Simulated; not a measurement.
## Molecular dynamics, with input and output: CH2InN (part 1 of 5)

System: CH2InN, SMILES N#[C][InH2].
Method: RKS PBE0-D4/def2-SVP.

It belongs to a series of runs on one base structure; here: dynamics from the start.

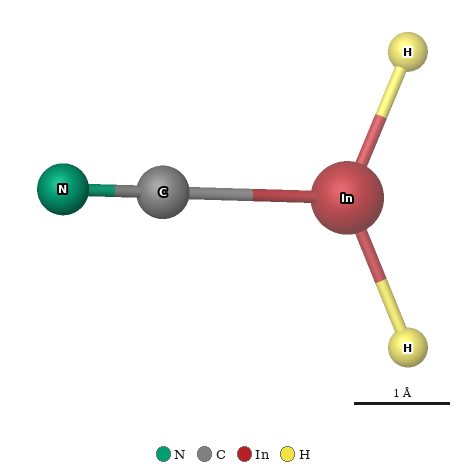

*The input geometry (ball-and-stick view, seen at a tilt). Sticks mark near contacts.*

## The input
```yaml
crystal:
  periodic: [false, false, false]
  atoms:
    - { symbol: "N", position_ang: [0.147395, -1.924772, 1.600655] }
    - { symbol: C, position_ang: [0.08363, -1.037359, 0.852863] }
    - { symbol: In, position_ang: [-0.034454, 0.602834, -0.528515] }
    - { symbol: H, position_ang: [-1.029298, 0.309843, -1.890895] }
    - { symbol: H, position_ang: [0.882728, 1.975854, -0.075508] }
basis:
  gaussian: { orbitals: def2-SVP }
hamiltonian:
  xc: pbe0
  dispersion: d4
md:
  timestep: 0.5
  n_steps: 150
  ensemble: nvt_langevin
  temperature: 500.0
  initial_velocities: maxwell_boltzmann
  seed: 151771
  friction: 0.01
scf:
  lower_state_search: "off"
```

Launched with:
```bash
dft run input.yaml --threads 1 --pin off --max-ram 2048MiB --backend cpu --events-out ev --progress --plain --runs-dir out
```

## Log
```
Engine: dft, aarch64-unknown-linux-gnu
Functional definition: PBE0
  parameter a = 0.25
  parameter kappa = 0.804
  parameter beta = 0.06672455060314922
  exchange = (1 - a)*pbe_x(kappa = kappa, mu = beta*pi^2/3) + a*exact_x
  correlation = pbe_c(beta = beta)
these checks for a lower state are left out or cut short: stability, starts, cluster_reference, orbital_swaps, neighbouring_geometries, increment
796 factors; integrals over basis functions are off by at most 3.3e-4 eV
mean field evaluation 1: about -7723.1007 eV, gradient 3.7e1 eV
mean field evaluation 2: about -7714.5953 eV, gradient 6.8e1 eV
mean field evaluation 4: about -7726.7201 eV, gradient 4.6e0 eV
mean field evaluation 8: about -7726.8025 eV, gradient 1.6e-1 eV
mean field evaluation 16: about -7726.8026 eV, gradient 1.2e-6 eV
mean field -7726.80258681 eV, -283.9547576505 hartree, gradient 1.2e-6 eV, S^2 0.000000; 0 other end points of the search recorded, 0 dependent functions left out
the calculation of the forces begins
reference -7726.80261844 eV, -283.9547588127 hartree; 18, 18 occupied and 46, 46 virtual orbitals, 796 factors
md step     0: t =     0.00 fs  T =   400.0 K  F+E_penalty+E_count = -7726.86811190 eV  E_kin = 0.258520 eV  (14 SCF iters)
these checks for a lower state are left out or cut short: stability, starts, cluster_reference, orbital_swaps, neighbouring_geometries, increment
796 factors; integrals over basis functions are off by at most 3.3e-4 eV
mean field -7726.79793673 eV, -283.9545867632 hartree, gradient 2.0e-6 eV, S^2 0.000000; 0 other end points of the search recorded, 0 dependent functions left out
the calculation of the forces begins
reference -7726.79796833 eV, -283.9545879243 hartree; 18, 18 occupied and 46, 46 virtual orbitals, 796 factors
md step     1: t =     0.50 fs  T =   433.2 K  F+E_penalty+E_count = -7726.86339173 eV  E_kin = 0.279977 eV  (21 SCF iters)
[... from here on the SCF iterations and repeated set-up lines of each step are left out, up to the last step ...]
md step     2: t =     1.00 fs  T =   405.5 K  F+E_penalty+E_count = -7726.84980291 eV  E_kin = 0.262078 eV  (21 SCF iters)
md step     3: t =     1.50 fs  T =   372.8 K  F+E_penalty+E_count = -7726.82951784 eV  E_kin = 0.240935 eV  (21 SCF iters)
md step     4: t =     2.00 fs  T =   339.3 K  F+E_penalty+E_count = -7726.80668420 eV  E_kin = 0.219311 eV  (21 SCF iters)
md step     5: t =     2.50 fs  T =   344.0 K  F+E_penalty+E_count = -7726.78592611 eV  E_kin = 0.222357 eV  (21 SCF iters)
md step     6: t =     3.00 fs  T =   331.8 K  F+E_penalty+E_count = -7726.76921939 eV  E_kin = 0.214473 eV  (15 SCF iters)
md step     7: t =     3.50 fs  T =   293.4 K  F+E_penalty+E_count = -7726.75902064 eV  E_kin = 0.189637 eV  (14 SCF iters)
md step     8: t =     4.00 fs  T =   309.2 K  F+E_penalty+E_count = -7726.75776370 eV  E_kin = 0.199830 eV  (14 SCF iters)
md step     9: t =     4.50 fs  T =   339.4 K  F+E_penalty+E_count = -7726.76564130 eV  E_kin = 0.219331 eV  (21 SCF iters)
md step    10: t =     5.00 fs  T =   360.2 K  F+E_penalty+E_count = -7726.78094341 eV  E_kin = 0.232816 eV  (21 SCF iters)
md step    11: t =     5.50 fs  T =   326.1 K  F+E_penalty+E_count = -7726.79862591 eV  E_kin = 0.210775 eV  (21 SCF iters)
md step    12: t =     6.00 fs  T =   360.2 K  F+E_penalty+E_count = -7726.81460558 eV  E_kin = 0.232822 eV  (21 SCF iters)
md step    13: t =     6.50 fs  T =   354.7 K  F+E_penalty+E_count = -7726.82651271 eV  E_kin = 0.229213 eV  (21 SCF iters)
md step    14: t =     7.00 fs  T =   352.4 K  F+E_penalty+E_count = -7726.83333520 eV  E_kin = 0.227780 eV  (21 SCF iters)
md step    15: t =     7.50 fs  T =   372.3 K  F+E_penalty+E_count = -7726.83443925 eV  E_kin = 0.240618 eV  (21 SCF iters)
md step    16: t =     8.00 fs  T =   332.0 K  F+E_penalty+E_count = -7726.83020447 eV  E_kin = 0.214546 eV  (21 SCF iters)
md step    17: t =     8.50 fs  T =   309.3 K  F+E_penalty+E_count = -7726.82217152 eV  E_kin = 0.199930 eV  (21 SCF iters)
md step    18: t =     9.00 fs  T =   330.0 K  F+E_penalty+E_count = -7726.81192153 eV  E_kin = 0.213282 eV  (21 SCF iters)
md step    19: t =     9.50 fs  T =   327.8 K  F+E_penalty+E_count = -7726.79991377 eV  E_kin = 0.211831 eV  (21 SCF iters)
md step    20: t =    10.00 fs  T =   302.5 K  F+E_penalty+E_count = -7726.78733954 eV  E_kin = 0.195475 eV  (22 SCF iters)
md step    21: t =    10.50 fs  T =   268.9 K  F+E_penalty+E_count = -7726.77591266 eV  E_kin = 0.173785 eV  (22 SCF iters)
md step    22: t =    11.00 fs  T =   206.9 K  F+E_penalty+E_count = -7726.76725017 eV  E_kin = 0.133737 eV  (21 SCF iters)
md step    23: t =    11.50 fs  T =   199.0 K  F+E_penalty+E_count = -7726.76317448 eV  E_kin = 0.128640 eV  (14 SCF iters)
md step    24: t =    12.00 fs  T =   200.2 K  F+E_penalty+E_count = -7726.76314762 eV  E_kin = 0.129409 eV  (15 SCF iters)
md step    25: t =    12.50 fs  T =   197.3 K  F+E_penalty+E_count = -7726.76537122 eV  E_kin = 0.127540 eV  (15 SCF iters)
md step    26: t =    13.00 fs  T =   216.2 K  F+E_penalty+E_count = -7726.76964206 eV  E_kin = 0.139759 eV  (15 SCF iters)
md step    27: t =    13.50 fs  T =   239.0 K  F+E_penalty+E_count = -7726.77514593 eV  E_kin = 0.154449 eV  (15 SCF iters)
md step    28: t =    14.00 fs  T =   269.3 K  F+E_penalty+E_count = -7726.78072116 eV  E_kin = 0.174033 eV  (15 SCF iters)
md step    29: t =    14.50 fs  T =   282.7 K  F+E_penalty+E_count = -7726.78595374 eV  E_kin = 0.182698 eV  (15 SCF iters)
md step    30: t =    15.00 fs  T =   321.4 K  F+E_penalty+E_count = -7726.79035343 eV  E_kin = 0.207721 eV  (21 SCF iters)
md step    31: t =    15.50 fs  T =   320.7 K  F+E_penalty+E_count = -7726.79232512 eV  E_kin = 0.207243 eV  (21 SCF iters)
md step    32: t =    16.00 fs  T =   313.0 K  F+E_penalty+E_count = -7726.79113628 eV  E_kin = 0.202265 eV  (21 SCF iters)
md step    33: t =    16.50 fs  T =   334.3 K  F+E_penalty+E_count = -7726.78701706 eV  E_kin = 0.216069 eV  (21 SCF iters)
md step    34: t =    17.00 fs  T =   339.0 K  F+E_penalty+E_count = -7726.78123098 eV  E_kin = 0.219100 eV  (21 SCF iters)
md step    35: t =    17.50 fs  T =   322.0 K  F+E_penalty+E_count = -7726.77623101 eV  E_kin = 0.208095 eV  (21 SCF iters)
md step    36: t =    18.00 fs  T =   348.8 K  F+E_penalty+E_count = -7726.77421266 eV  E_kin = 0.225430 eV  (21 SCF iters)
md step    37: t =    18.50 fs  T =   340.2 K  F+E_penalty+E_count = -7726.77536392 eV  E_kin = 0.219880 eV  (21 SCF iters)
md step    38: t =    19.00 fs  T =   346.6 K  F+E_penalty+E_count = -7726.77783513 eV  E_kin = 0.223993 eV  (21 SCF iters)
md step    39: t =    19.50 fs  T =   352.8 K  F+E_penalty+E_count = -7726.77973831 eV  E_kin = 0.228019 eV  (21 SCF iters)
md step    40: t =    20.00 fs  T =   354.0 K  F+E_penalty+E_count = -7726.77962112 eV  E_kin = 0.228759 eV  (21 SCF iters)
md step    41: t =    20.50 fs  T =   350.3 K  F+E_penalty+E_count = -7726.77733034 eV  E_kin = 0.226379 eV  (21 SCF iters)
md step    42: t =    21.00 fs  T =   394.3 K  F+E_penalty+E_count = -7726.77338527 eV  E_kin = 0.254827 eV  (21 SCF iters)
md step    43: t =    21.50 fs  T =   412.8 K  F+E_penalty+E_count = -7726.76775445 eV  E_kin = 0.266802 eV  (21 SCF iters)
md step    44: t =    22.00 fs  T =   421.6 K  F+E_penalty+E_count = -7726.76165367 eV  E_kin = 0.272453 eV  (22 SCF iters)
md step    45: t =    22.50 fs  T =   417.5 K  F+E_penalty+E_count = -7726.75572702 eV  E_kin = 0.269849 eV  (22 SCF iters)
md step    46: t =    23.00 fs  T =   360.9 K  F+E_penalty+E_count = -7726.74969482 eV  E_kin = 0.233256 eV  (15 SCF iters)
md step    47: t =    23.50 fs  T =   367.7 K  F+E_penalty+E_count = -7726.74644995 eV  E_kin = 0.237675 eV  (15 SCF iters)
md step    48: t =    24.00 fs  T =   391.5 K  F+E_penalty+E_count = -7726.74743851 eV  E_kin = 0.252996 eV  (14 SCF iters)
md step    49: t =    24.50 fs  T =   355.4 K  F+E_penalty+E_count = -7726.75031430 eV  E_kin = 0.229665 eV  (22 SCF iters)
md step    50: t =    25.00 fs  T =   399.7 K  F+E_penalty+E_count = -7726.75499079 eV  E_kin = 0.258356 eV  (22 SCF iters)
md step    51: t =    25.50 fs  T =   401.9 K  F+E_penalty+E_count = -7726.76134583 eV  E_kin = 0.259726 eV  (22 SCF iters)
md step    52: t =    26.00 fs  T =   439.6 K  F+E_penalty+E_count = -7726.76957907 eV  E_kin = 0.284087 eV  (22 SCF iters)
md step    53: t =    26.50 fs  T =   461.5 K  F+E_penalty+E_count = -7726.77931790 eV  E_kin = 0.298283 eV  (22 SCF iters)
md step    54: t =    27.00 fs  T =   466.1 K  F+E_penalty+E_count = -7726.78816590 eV  E_kin = 0.301226 eV  (22 SCF iters)
md step    55: t =    27.50 fs  T =   488.2 K  F+E_penalty+E_count = -7726.79507345 eV  E_kin = 0.315515 eV  (22 SCF iters)
md step    56: t =    28.00 fs  T =   489.7 K  F+E_penalty+E_count = -7726.79801958 eV  E_kin = 0.316485 eV  (22 SCF iters)
md step    57: t =    28.50 fs  T =   544.4 K  F+E_penalty+E_count = -7726.79429092 eV  E_kin = 0.351814 eV  (21 SCF iters)
md step    58: t =    29.00 fs  T =   546.2 K  F+E_penalty+E_count = -7726.78382979 eV  E_kin = 0.353000 eV  (21 SCF iters, 3 dispersion substeps)
md step    59: t =    29.50 fs  T =   526.8 K  F+E_penalty+E_count = -7726.76884607 eV  E_kin = 0.340465 eV  (21 SCF iters, 3 dispersion substeps)
md step    60: t =    30.00 fs  T =   469.3 K  F+E_penalty+E_count = -7726.75105437 eV  E_kin = 0.303316 eV  (21 SCF iters, 3 dispersion substeps)
md step    61: t =    30.50 fs  T =   447.3 K  F+E_penalty+E_count = -7726.73365030 eV  E_kin = 0.289068 eV  (21 SCF iters, 3 dispersion substeps)
md step    62: t =    31.00 fs  T =   438.8 K  F+E_penalty+E_count = -7726.71972480 eV  E_kin = 0.283598 eV  (21 SCF iters, 3 dispersion substeps)
md step    63: t =    31.50 fs  T =   430.4 K  F+E_penalty+E_count = -7726.70905261 eV  E_kin = 0.278169 eV  (21 SCF iters, 3 dispersion substeps)
md step    64: t =    32.00 fs  T =   425.3 K  F+E_penalty+E_count = -7726.70239223 eV  E_kin = 0.274873 eV  (21 SCF iters, 3 dispersion substeps)
md step    65: t =    32.50 fs  T =   465.6 K  F+E_penalty+E_count = -7726.70242566 eV  E_kin = 0.300932 eV  (21 SCF iters, 3 dispersion substeps)
md step    66: t =    33.00 fs  T =   449.4 K  F+E_penalty+E_count = -7726.70790480 eV  E_kin = 0.290438 eV  (21 SCF iters, 3 dispersion substeps)
md step    67: t =    33.50 fs  T =   459.3 K  F+E_penalty+E_count = -7726.71770955 eV  E_kin = 0.296878 eV  (21 SCF iters, 3 dispersion substeps)
md step    68: t =    34.00 fs  T =   460.2 K  F+E_penalty+E_count = -7726.72994020 eV  E_kin = 0.297411 eV  (21 SCF iters, 3 dispersion substeps)
md step    69: t =    34.50 fs  T =   477.3 K  F+E_penalty+E_count = -7726.74223447 eV  E_kin = 0.308455 eV  (21 SCF iters, 3 dispersion substeps)
md step    70: t =    35.00 fs  T =   489.8 K  F+E_penalty+E_count = -7726.75219745 eV  E_kin = 0.316589 eV  (22 SCF iters, 3 dispersion substeps)
md step    71: t =    35.50 fs  T =   489.5 K  F+E_penalty+E_count = -7726.75593687 eV  E_kin = 0.316373 eV  (22 SCF iters, 3 dispersion substeps)
md step    72: t =    36.00 fs  T =   449.1 K  F+E_penalty+E_count = -7726.75163441 eV  E_kin = 0.290274 eV  (22 SCF iters, 3 dispersion substeps)
md step    73: t =    36.50 fs  T =   436.4 K  F+E_penalty+E_count = -7726.74125272 eV  E_kin = 0.282023 eV  (22 SCF iters, 3 dispersion substeps)
md step    74: t =    37.00 fs  T =   443.0 K  F+E_penalty+E_count = -7726.72698027 eV  E_kin = 0.286303 eV  (22 SCF iters, 3 dispersion substeps)
md step    75: t =    37.50 fs  T =   414.1 K  F+E_penalty+E_count = -7726.71057267 eV  E_kin = 0.267644 eV  (22 SCF iters, 3 dispersion substeps)
md step    76: t =    38.00 fs  T =   368.7 K  F+E_penalty+E_count = -7726.69361103 eV  E_kin = 0.238270 eV  (22 SCF iters, 3 dispersion substeps)
md step    77: t =    38.50 fs  T =   335.3 K  F+E_penalty+E_count = -7726.67631477 eV  E_kin = 0.216736 eV  (22 SCF iters, 3 dispersion substeps)
md step    78: t =    39.00 fs  T =   318.3 K  F+E_penalty+E_count = -7726.66050642 eV  E_kin = 0.205736 eV  (22 SCF iters, 3 dispersion substeps)
md step    79: t =    39.50 fs  T =   283.5 K  F+E_penalty+E_count = -7726.64926000 eV  E_kin = 0.183211 eV  (22 SCF iters, 3 dispersion substeps)
md step    80: t =    40.00 fs  T =   286.4 K  F+E_penalty+E_count = -7726.64467105 eV  E_kin = 0.185121 eV  (14 SCF iters, 3 dispersion substeps)
md step    81: t =    40.50 fs  T =   276.2 K  F+E_penalty+E_count = -7726.64757729 eV  E_kin = 0.178507 eV  (14 SCF iters, 3 dispersion substeps)
md step    82: t =    41.00 fs  T =   292.9 K  F+E_penalty+E_count = -7726.65771853 eV  E_kin = 0.189317 eV  (14 SCF iters, 3 dispersion substeps)
md step    83: t =    41.50 fs  T =   341.5 K  F+E_penalty+E_count = -7726.67281067 eV  E_kin = 0.220715 eV  (15 SCF iters, 3 dispersion substeps)
md step    84: t =    42.00 fs  T =   357.5 K  F+E_penalty+E_count = -7726.68856200 eV  E_kin = 0.231044 eV  (22 SCF iters, 3 dispersion substeps)
md step    85: t =    42.50 fs  T =   345.2 K  F+E_penalty+E_count = -7726.70220489 eV  E_kin = 0.223093 eV  (22 SCF iters, 3 dispersion substeps)
md step    86: t =    43.00 fs  T =   393.0 K  F+E_penalty+E_count = -7726.71467829 eV  E_kin = 0.253988 eV  (22 SCF iters, 3 dispersion substeps)
md step    87: t =    43.50 fs  T =   386.8 K  F+E_penalty+E_count = -7726.72397972 eV  E_kin = 0.250001 eV  (22 SCF iters, 3 dispersion substeps)
md step    88: t =    44.00 fs  T =   360.9 K  F+E_penalty+E_count = -7726.72890587 eV  E_kin = 0.233238 eV  (22 SCF iters, 3 dispersion substeps)
md step    89: t =    44.50 fs  T =   384.5 K  F+E_penalty+E_count = -7726.73052266 eV  E_kin = 0.248513 eV  (21 SCF iters, 3 dispersion substeps)
md step    90: t =    45.00 fs  T =   352.5 K  F+E_penalty+E_count = -7726.72839237 eV  E_kin = 0.227810 eV  (21 SCF iters, 3 dispersion substeps)
md step    91: t =    45.50 fs  T =   368.8 K  F+E_penalty+E_count = -7726.72332582 eV  E_kin = 0.238354 eV  (21 SCF iters, 3 dispersion substeps)
md step    92: t =    46.00 fs  T =   361.2 K  F+E_penalty+E_count = -7726.71646136 eV  E_kin = 0.233468 eV  (21 SCF iters, 3 dispersion substeps)
md step    93: t =    46.50 fs  T =   352.6 K  F+E_penalty+E_count = -7726.70914942 eV  E_kin = 0.227899 eV  (21 SCF iters, 3 dispersion substeps)
md step    94: t =    47.00 fs  T =   331.8 K  F+E_penalty+E_count = -7726.70380848 eV  E_kin = 0.214415 eV  (21 SCF iters, 3 dispersion substeps)
md step    95: t =    47.50 fs  T =   315.3 K  F+E_penalty+E_count = -7726.70159766 eV  E_kin = 0.203775 eV  (21 SCF iters, 3 dispersion substeps)
md step    96: t =    48.00 fs  T =   355.0 K  F+E_penalty+E_count = -7726.70010079 eV  E_kin = 0.229418 eV  (21 SCF iters, 3 dispersion substeps)
md step    97: t =    48.50 fs  T =   332.0 K  F+E_penalty+E_count = -7726.69865395 eV  E_kin = 0.214547 eV  (21 SCF iters)
md step    98: t =    49.00 fs  T =   322.1 K  F+E_penalty+E_count = -7726.69749020 eV  E_kin = 0.208199 eV  (21 SCF iters)
md step    99: t =    49.50 fs  T =   287.3 K  F+E_penalty+E_count = -7726.69488355 eV  E_kin = 0.185702 eV  (22 SCF iters)
md step   100: t =    50.00 fs  T =   304.7 K  F+E_penalty+E_count = -7726.69233842 eV  E_kin = 0.196953 eV  (22 SCF iters)
md step   101: t =    50.50 fs  T =   321.2 K  F+E_penalty+E_count = -7726.69334036 eV  E_kin = 0.207612 eV  (22 SCF iters)
md step   102: t =    51.00 fs  T =   320.3 K  F+E_penalty+E_count = -7726.69829159 eV  E_kin = 0.206988 eV  (22 SCF iters)
md step   103: t =    51.50 fs  T =   346.2 K  F+E_penalty+E_count = -7726.70504011 eV  E_kin = 0.223737 eV  (22 SCF iters)
md step   104: t =    52.00 fs  T =   372.3 K  F+E_penalty+E_count = -7726.71264975 eV  E_kin = 0.240648 eV  (22 SCF iters)
md step   105: t =    52.50 fs  T =   432.3 K  F+E_penalty+E_count = -7726.72008638 eV  E_kin = 0.279397 eV  (22 SCF iters)
md step   106: t =    53.00 fs  T =   450.4 K  F+E_penalty+E_count = -7726.72528650 eV  E_kin = 0.291095 eV  (22 SCF iters)
md step   107: t =    53.50 fs  T =   465.9 K  F+E_penalty+E_count = -7726.72958688 eV  E_kin = 0.301101 eV  (22 SCF iters)
md step   108: t =    54.00 fs  T =   430.5 K  F+E_penalty+E_count = -7726.73251168 eV  E_kin = 0.278227 eV  (22 SCF iters)
md step   109: t =    54.50 fs  T =   452.3 K  F+E_penalty+E_count = -7726.73293290 eV  E_kin = 0.292341 eV  (22 SCF iters)
md step   110: t =    55.00 fs  T =   444.3 K  F+E_penalty+E_count = -7726.73168411 eV  E_kin = 0.287161 eV  (22 SCF iters)
md step   111: t =    55.50 fs  T =   466.5 K  F+E_penalty+E_count = -7726.72884341 eV  E_kin = 0.301510 eV  (22 SCF iters)
md step   112: t =    56.00 fs  T =   461.5 K  F+E_penalty+E_count = -7726.72432905 eV  E_kin = 0.298277 eV  (22 SCF iters)
md step   113: t =    56.50 fs  T =   405.8 K  F+E_penalty+E_count = -7726.71937786 eV  E_kin = 0.262294 eV  (22 SCF iters)
md step   114: t =    57.00 fs  T =   402.2 K  F+E_penalty+E_count = -7726.71527522 eV  E_kin = 0.259928 eV  (22 SCF iters)
md step   115: t =    57.50 fs  T =   371.9 K  F+E_penalty+E_count = -7726.71193958 eV  E_kin = 0.240357 eV  (22 SCF iters)
md step   116: t =    58.00 fs  T =   374.7 K  F+E_penalty+E_count = -7726.70926708 eV  E_kin = 0.242195 eV  (21 SCF iters)
md step   117: t =    58.50 fs  T =   372.3 K  F+E_penalty+E_count = -7726.70672550 eV  E_kin = 0.240634 eV  (21 SCF iters)
md step   118: t =    59.00 fs  T =   380.7 K  F+E_penalty+E_count = -7726.70458274 eV  E_kin = 0.246077 eV  (21 SCF iters)
md step   119: t =    59.50 fs  T =   366.6 K  F+E_penalty+E_count = -7726.70388168 eV  E_kin = 0.236963 eV  (21 SCF iters)
md step   120: t =    60.00 fs  T =   334.2 K  F+E_penalty+E_count = -7726.70530341 eV  E_kin = 0.216011 eV  (21 SCF iters)
md step   121: t =    60.50 fs  T =   332.9 K  F+E_penalty+E_count = -7726.70848680 eV  E_kin = 0.215183 eV  (21 SCF iters)
md step   122: t =    61.00 fs  T =   357.1 K  F+E_penalty+E_count = -7726.71493889 eV  E_kin = 0.230772 eV  (21 SCF iters)
md step   123: t =    61.50 fs  T =   412.4 K  F+E_penalty+E_count = -7726.72434816 eV  E_kin = 0.266548 eV  (21 SCF iters)
md step   124: t =    62.00 fs  T =   422.3 K  F+E_penalty+E_count = -7726.73433450 eV  E_kin = 0.272951 eV  (21 SCF iters)
md step   125: t =    62.50 fs  T =   429.4 K  F+E_penalty+E_count = -7726.74378800 eV  E_kin = 0.277505 eV  (21 SCF iters)
md step   126: t =    63.00 fs  T =   437.3 K  F+E_penalty+E_count = -7726.75203865 eV  E_kin = 0.282623 eV  (21 SCF iters)
md step   127: t =    63.50 fs  T =   423.9 K  F+E_penalty+E_count = -7726.75766834 eV  E_kin = 0.273936 eV  (21 SCF iters)
md step   128: t =    64.00 fs  T =   451.1 K  F+E_penalty+E_count = -7726.76036236 eV  E_kin = 0.291530 eV  (21 SCF iters)
md step   129: t =    64.50 fs  T =   426.7 K  F+E_penalty+E_count = -7726.75998250 eV  E_kin = 0.275774 eV  (21 SCF iters)
md step   130: t =    65.00 fs  T =   453.5 K  F+E_penalty+E_count = -7726.75545586 eV  E_kin = 0.293067 eV  (21 SCF iters)
md step   131: t =    65.50 fs  T =   465.1 K  F+E_penalty+E_count = -7726.74695024 eV  E_kin = 0.300585 eV  (22 SCF iters)
md step   132: t =    66.00 fs  T =   449.3 K  F+E_penalty+E_count = -7726.73538016 eV  E_kin = 0.290374 eV  (22 SCF iters)
md step   133: t =    66.50 fs  T =   432.5 K  F+E_penalty+E_count = -7726.72296909 eV  E_kin = 0.279518 eV  (22 SCF iters)
md step   134: t =    67.00 fs  T =   391.5 K  F+E_penalty+E_count = -7726.71231283 eV  E_kin = 0.253016 eV  (22 SCF iters)
md step   135: t =    67.50 fs  T =   358.6 K  F+E_penalty+E_count = -7726.70565007 eV  E_kin = 0.231791 eV  (22 SCF iters)
md step   136: t =    68.00 fs  T =   395.9 K  F+E_penalty+E_count = -7726.70452189 eV  E_kin = 0.255859 eV  (22 SCF iters)
md step   137: t =    68.50 fs  T =   377.3 K  F+E_penalty+E_count = -7726.70718690 eV  E_kin = 0.243862 eV  (21 SCF iters)
md step   138: t =    69.00 fs  T =   413.2 K  F+E_penalty+E_count = -7726.71229176 eV  E_kin = 0.267056 eV  (21 SCF iters)
md step   139: t =    69.50 fs  T =   407.1 K  F+E_penalty+E_count = -7726.71856180 eV  E_kin = 0.263082 eV  (21 SCF iters)
md step   140: t =    70.00 fs  T =   397.7 K  F+E_penalty+E_count = -7726.72580696 eV  E_kin = 0.257053 eV  (21 SCF iters)
md step   141: t =    70.50 fs  T =   431.1 K  F+E_penalty+E_count = -7726.73457198 eV  E_kin = 0.278595 eV  (21 SCF iters)
md step   142: t =    71.00 fs  T =   417.5 K  F+E_penalty+E_count = -7726.74116547 eV  E_kin = 0.269847 eV  (21 SCF iters)
md step   143: t =    71.50 fs  T =   422.0 K  F+E_penalty+E_count = -7726.74300995 eV  E_kin = 0.272761 eV  (21 SCF iters)
md step   144: t =    72.00 fs  T =   435.2 K  F+E_penalty+E_count = -7726.74028318 eV  E_kin = 0.281297 eV  (21 SCF iters)
md step   145: t =    72.50 fs  T =   406.4 K  F+E_penalty+E_count = -7726.73395365 eV  E_kin = 0.262625 eV  (21 SCF iters)
md step   146: t =    73.00 fs  T =   381.5 K  F+E_penalty+E_count = -7726.72536224 eV  E_kin = 0.246564 eV  (21 SCF iters)
```

The PBE0-D4/def2-SVP dynamics run behind this (5 atoms in its input) took 3.3 min on one thread (processor not recorded). The program was a development build.
